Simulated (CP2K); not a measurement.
# A workflow on CH5OSi (SMILES OC[SiH2])

Aim: a structure relaxation (doublet CH5OSi, GFN2-xTB), then energy and forces (singlet CH5OSi−, GFN2-xTB), then a geometry optimisation (singlet CH5OSi−, GFN2-xTB) of CH5OSi and its partners. 

Program for the calculation: CP2K 2026.2.

## 1. The system as given

The species is CH5OSi (8 atoms), typed as a doublet with charge 0. As SMILES, `OC[SiH2]`. Geometry: a GFN2-xTB relaxation, a rough one for these elements and not checked as a minimum. The run starts from this shape.

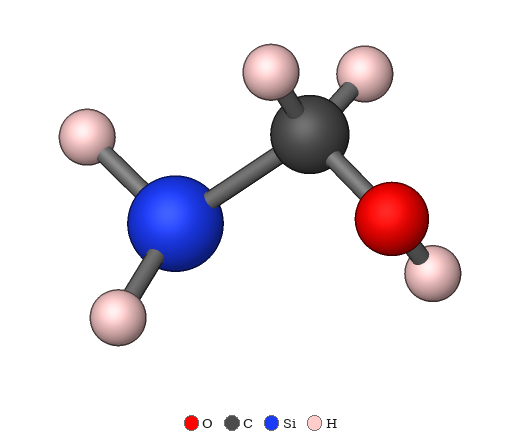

Viewed from a chosen angle; oxygen red, carbon dark grey, silicon blue, hydrogen pink.

## 2. A structure relaxation at GFN2-xTB (run 1)

molecule.xyz

```xyz
8

O     -0.742090     1.000740    -1.036980
C     -0.292450     0.570250     0.241160
Si     0.559470    -1.137540     0.146770
H     -1.420000     0.391110    -1.345720
H     -1.117020     0.597870     0.965140
H      0.428560     1.331100     0.553770
H      1.086880    -1.551530     1.440480
H      1.496660    -1.202000    -0.964620
```

gas.inp

```
&FORCE_EVAL
  METHOD QUICKSTEP
  &DFT
    MULTIPLICITY 2
    UKS T
    # Quickstep
    &QS
      METHOD XTB
      EPS_DEFAULT 1.0E-10
      &XTB
        GFN_TYPE TBLITE
        &TBLITE
          METHOD GFN2
        &END TBLITE
        CHECK_ATOMIC_CHARGES F
      &END XTB
    &END QS
    &POISSON
      PERIODIC NONE
      POISSON_SOLVER ANALYTIC
    &END POISSON
    &SCF
      SCF_GUESS ATOMIC
      EPS_SCF 1.0E-07
      MAX_SCF 150
      ADDED_MOS 2
      &DIAGONALIZATION
        ALGORITHM STANDARD
      &END DIAGONALIZATION
      &MIXING
        METHOD DIRECT_P_MIXING
        ALPHA 0.4
      &END MIXING
      &SMEAR ON
        METHOD FERMI_DIRAC
        ELECTRONIC_TEMPERATURE [K] 300
      &END SMEAR
    &END SCF
    &PRINT
      &MOMENTS
        PERIODIC F
        REFERENCE COM
        MAX_MOMENT 1
      &END MOMENTS
      &MULLIKEN OFF
      &END MULLIKEN
      &HIRSHFELD OFF
      &END HIRSHFELD
    &END PRINT
  &END DFT
  # atoms, cell and kinds
  &SUBSYS
    # vacuum box
    &CELL
      ABC 10.9 10.9 10.8
      PERIODIC NONE
    &END CELL
    &TOPOLOGY
      COORD_FILE_NAME molecule.xyz
      COORD_FILE_FORMAT XYZ
      &CENTER_COORDINATES
      &END CENTER_COORDINATES
    &END TOPOLOGY
  &END SUBSYS
&END FORCE_EVAL
# ionic moves
&MOTION
  &GEO_OPT
    OPTIMIZER BFGS
    MAX_ITER 100
    MAX_FORCE 4.5E-04
    RMS_FORCE 3.0E-04
  &END GEO_OPT
  # extra output
  &PRINT
    &TRAJECTORY
      &EACH
        GEO_OPT 1
      &END EACH
    &END TRAJECTORY
    &FORCES ON
      &EACH
        GEO_OPT 1
      &END EACH
    &END FORCES
    &RESTART OFF
    &END RESTART
    &RESTART_HISTORY OFF
    &END RESTART_HISTORY
  &END PRINT
&END MOTION
&GLOBAL
  PROJECT gas
  RUN_TYPE GEO_OPT
  PRINT_LEVEL LOW
&END GLOBAL
```

Started as:

```console
OMP_NUM_THREADS=1 cp2k.psmp gas.inp > gas.out
```

The program printed:

```text
CP2K| version string:                                       CP2K version 2026.2
 CP2K| Input file name                                                   gas.inp

[... 114 lines left out ...]
  Core Hamiltonian energy:                                    -10.51278785452722
[... 138 lines left out ...]
  Step     Update method      Time    Convergence         Total energy    Change
[... 119 lines left out ...]
 TB_DIPOLE| Derivative [a.u.]       0.00000000       0.00000000       0.00000000
[... 160 lines left out ...]
  Self-consistent dispersion energy:                           -0.00354333654152
[... 102 lines left out ...]
 TB_DIPOLE| Derivative [a.u.]       0.00000000       0.00000000       0.00000000
[... 29 lines left out ...]
 -------------------------------------------------------------------------------
```

Wall time 0.5 s (1 thread of Arm Neoverse V1, shared host).

The path in brief:

```
step  energy from the first frame kept (eV)  largest force (eV/Å)
   1                                 0.0000                0.0386
   2                                -0.0003                0.0248
   3                                -0.0005                0.0205
   4                                -0.0006                0.0100
   5                                -0.0006                0.0041
   6                                -0.0006                0.0041
```

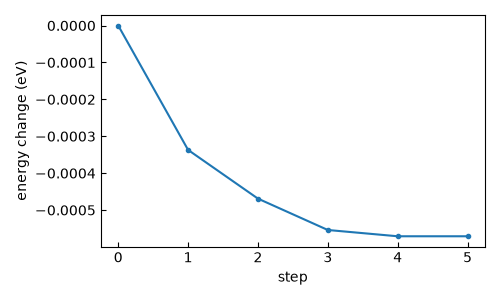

Energy along the run.

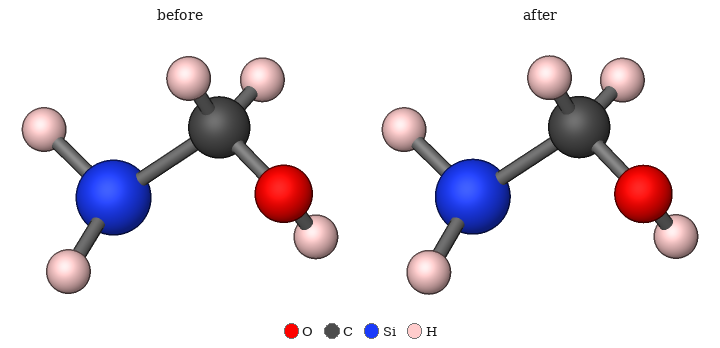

Before and after, at one scale.

After the run. Bond lengths: O1–C2 1.422 Å, C2–Si3 1.911 Å, O1–H4 0.963 Å, C2–H5 1.098 Å, C2–H6 1.093 Å, Si3–H7 1.455 Å, Si3–H8 1.453 Å. Angles: O1–C2–Si3 111.4°, O1–C2–H5 110.4°, O1–C2–H6 104.7°, Si3–C2–H5 112.8°, Si3–C2–H6 110.3°, C2–O1–H4 108.7°, C2–Si3–H7 112.5°, C2–Si3–H8 111.9°, H5–C2–H6 106.8°, H7–Si3–H8 116.8°.

## 3. The singlet anion: energy and gradient at GFN2-xTB (run 2)

molecule.xyz

```xyz
8

O      4.673952     6.557829     4.312924
C      5.121952     6.134689     5.594630
Si     5.986038     4.433132     5.504412
H      3.990447     5.951574     4.009941
H      4.293662     6.153218     6.314558
H      5.832077     6.903956     5.909083
H      6.494181     3.997891     6.796164
H      6.901060     4.349432     4.379247
```

calc.inp

```
&FORCE_EVAL
    METHOD QUICKSTEP
    &DFT
        CHARGE -1
        &QS
            METHOD XTB
            EPS_DEFAULT 1.0E-10
            &XTB
                GFN_TYPE TBLITE
                &TBLITE
                    METHOD GFN2
                &END TBLITE
                CHECK_ATOMIC_CHARGES F
            &END XTB
        &END QS
        &POISSON
            PERIODIC NONE
            POISSON_SOLVER ANALYTIC
        &END POISSON
        &SCF
            SCF_GUESS ATOMIC
            EPS_SCF 1.0E-07
            MAX_SCF 150
            ADDED_MOS 8
            &DIAGONALIZATION
                ALGORITHM STANDARD
            &END DIAGONALIZATION
            &MIXING
                METHOD DIRECT_P_MIXING
                ALPHA 0.4
            &END MIXING
            &SMEAR ON
                METHOD FERMI_DIRAC
                ELECTRONIC_TEMPERATURE [K] 300
            &END SMEAR
        &END SCF
        &PRINT
            &MOMENTS
                PERIODIC F
                REFERENCE COM
                MAX_MOMENT 1
            &END MOMENTS
            &MO ON
                ENERGIES T
                OCCUPATION_NUMBERS T
                NDIGITS 6
                &EACH
                    QS_SCF 0
                &END EACH
                ADD_LAST NUMERIC
            &END MO
            &HIRSHFELD OFF
            &END HIRSHFELD
        &END PRINT
    &END DFT
    &SUBSYS
        &CELL
            ABC 10.9 10.9 10.8
            PERIODIC NONE
        &END CELL
        &TOPOLOGY
            COORD_FILE_NAME molecule.xyz
            COORD_FILE_FORMAT XYZ
            &CENTER_COORDINATES
            &END CENTER_COORDINATES
        &END TOPOLOGY
    &END SUBSYS
    &PRINT
        &FORCES ON
        &END FORCES
    &END PRINT
&END FORCE_EVAL
&GLOBAL
    PROJECT calc
    RUN_TYPE ENERGY_FORCE
    PRINT_LEVEL MEDIUM
&END GLOBAL
```

Started as:

```console
OMP_NUM_THREADS=1 cp2k.psmp calc.inp > calc.out
```

The program printed:

```text
CP2K| version string:                                       CP2K version 2026.2
 CP2K| Input file name                                                  calc.inp

[... 63 lines left out ...]
 xTB| tblite SCC mixer weight factor:                                  1.000E-02
[... 291 lines left out ...]
  Electrostatic energy:                                        20.79759795198346
[... 4 lines left out ...]
  Fermi energy:                                                -5.75141061710230
[... 8 lines left out ...]
 *  \___/     SCF run NOT converged. To continue the calculation regardless,   *
 *    |             please set the keyword IGNORE_CONVERGENCE_FAILURE.         *
[... 12 lines left out ...]
Program received signal SIGABRT: Process abort signal.

Backtrace for this error:
#0  0x4fc2da3ff957 in ???
#1  0x4fc2facb4cac in __pthread_kill_implementation
#2  0x4fc2fac5bfb7 in raise
#3  0x4fc2fac45d37 in abort
#4  0x4fc2daad2d83 in ???
#5  0x4fc2daad4297 in ???
#6  0x4fc2db9a99ab in ???
#7  0x4fc2db9b3c7b in ???
#8  0x4fc2db82555b in ???
#9  0x4fc2da6b4d13 in ???
#10  0x4fc2da4aa0cf in ???
#11  0x4fc2dad8745f in ???
#12  0x4fc2dad89d0b in ???
#13  0x4fc2da4a0db3 in ???
#14  0x4fc2da49ef13 in ???
#15  0x4fc2fac46573 in __libc_start_call_main
#16  0x4fc2fac46657 in __libc_start_main_impl
#17  0x4fc2da49f06f in ???
#18  0xffffffffffffffff in ???
```

It took 0.48 s on 1 thread of Arm Neoverse V1, shared host.

The iterations ended before the threshold was met.

## 4. The singlet anion: a structure relaxation at GFN2-xTB (run 3)

molecule.xyz is that of step 3.

job.inp

```
&FORCE_EVAL
   METHOD Quickstep
   &DFT
      CHARGE -1
      &QS
         METHOD XTB
         EPS_DEFAULT 1.0E-10
         &XTB
            GFN_TYPE TBLITE
            &TBLITE
               METHOD GFN2
            &END TBLITE
            CHECK_ATOMIC_CHARGES F
         &END XTB
      &END QS
      &POISSON
         PERIODIC NONE
         POISSON_SOLVER ANALYTIC
      &END POISSON
      &SCF
         SCF_GUESS ATOMIC
         EPS_SCF 1.0E-07
         MAX_SCF 150
         ADDED_MOS 8
         &DIAGONALIZATION
            ALGORITHM STANDARD
         &END DIAGONALIZATION
         &MIXING
            METHOD DIRECT_P_MIXING
            ALPHA 0.4
         &END MIXING
         &SMEAR ON
            METHOD FERMI_DIRAC
            ELECTRONIC_TEMPERATURE [K] 300
         &END SMEAR
      &END SCF
      &PRINT
         &MOMENTS
            PERIODIC F
            REFERENCE COM
            MAX_MOMENT 1
         &END MOMENTS
         &MULLIKEN OFF
         &END MULLIKEN
         &HIRSHFELD OFF
         &END HIRSHFELD
      &END PRINT
   &END DFT
   &SUBSYS
      &CELL
         ABC 10.9 10.9 10.8
         PERIODIC NONE
      &END CELL
      &TOPOLOGY
         COORD_FILE_NAME molecule.xyz
         COORD_FILE_FORMAT XYZ
         &CENTER_COORDINATES
         &END CENTER_COORDINATES
      &END TOPOLOGY
   &END SUBSYS
&END FORCE_EVAL
&MOTION
   &GEO_OPT
      OPTIMIZER BFGS
      MAX_ITER 100
      MAX_FORCE 4.5E-04
      RMS_FORCE 3.0E-04
   &END GEO_OPT
   &PRINT
      &TRAJECTORY
         &EACH
            GEO_OPT 1
         &END EACH
      &END TRAJECTORY
      &FORCES ON
         &EACH
            GEO_OPT 1
         &END EACH
      &END FORCES
      &RESTART OFF
      &END RESTART
      &RESTART_HISTORY OFF
      &END RESTART_HISTORY
   &END PRINT
&END MOTION
&GLOBAL
   PROJECT_NAME job
   RUN_TYPE GEO_OPT
   PRINT_LEVEL LOW
&END GLOBAL
```

Started as:

```console
OMP_NUM_THREADS=1 cp2k.psmp job.inp > job.out
```

The program printed:

```text
CP2K| version string:                                       CP2K version 2026.2
 CP2K| Input file name                                                   job.inp

[... 239 lines left out ...]
  Repulsive potential energy:                                   0.08629113053389
[... 2 lines left out ...]
  Non-self consistent dispersion energy:                        0.00000087097245
[... 4 lines left out ...]
  Total energy:                                                18.79699435836454
[... 6 lines left out ...]
 *  \___/     SCF run NOT converged. To continue the calculation regardless,   *
 *    |             please set the keyword IGNORE_CONVERGENCE_FAILURE.         *
[... 15 lines left out ...]
Program received signal SIGABRT: Process abort signal.

Backtrace for this error:
#0  0x4e5b1c1bf957 in ???
#1  0x4e5b3ca74cac in __pthread_kill_implementation
#2  0x4e5b3ca1bfb7 in raise
#3  0x4e5b3ca05d37 in abort
#4  0x4e5b1c892d83 in ???
#5  0x4e5b1c894297 in ???
#6  0x4e5b1d7699ab in ???
#7  0x4e5b1d773c7b in ???
#8  0x4e5b1d5e555b in ???
#9  0x4e5b1c474d13 in ???
#10  0x4e5b1c26a0cf in ???
#11  0x4e5b1dd3f98b in ???
#12  0x4e5b1ea014c3 in ???
#13  0x4e5b1dd3ed83 in ???
#14  0x4e5b1cb46f57 in ???
#15  0x4e5b1cb49d0b in ???
#16  0x4e5b1c260db3 in ???
#17  0x4e5b1c25ef13 in ???
#18  0x4e5b3ca06573 in __libc_start_call_main
#19  0x4e5b3ca06657 in __libc_start_main_impl
#20  0x4e5b1c25f06f in ???
#21  0xffffffffffffffff in ???
```

Wall time 0.46 s (1 thread of Arm Neoverse V1, shared host).

The iterations ended before the threshold was met.

## 5. Summary of results

```
                                                  quantity                      value
                  run 1, GFN2-xTB: total energy at the end               -10.40503 Eh
run 1, GFN2-xTB: dipole moment (from atomic charges alone)                     2.30 D
                                      singlet anion, run 2  no result (not converged)
                                      singlet anion, run 3  no result (not converged)
```

What this shows: The optimisation (run 1, GFN2-xTB) took 5 steps and changed the energy by -0.001 eV. 2 of the 3 runs gave no usable result.
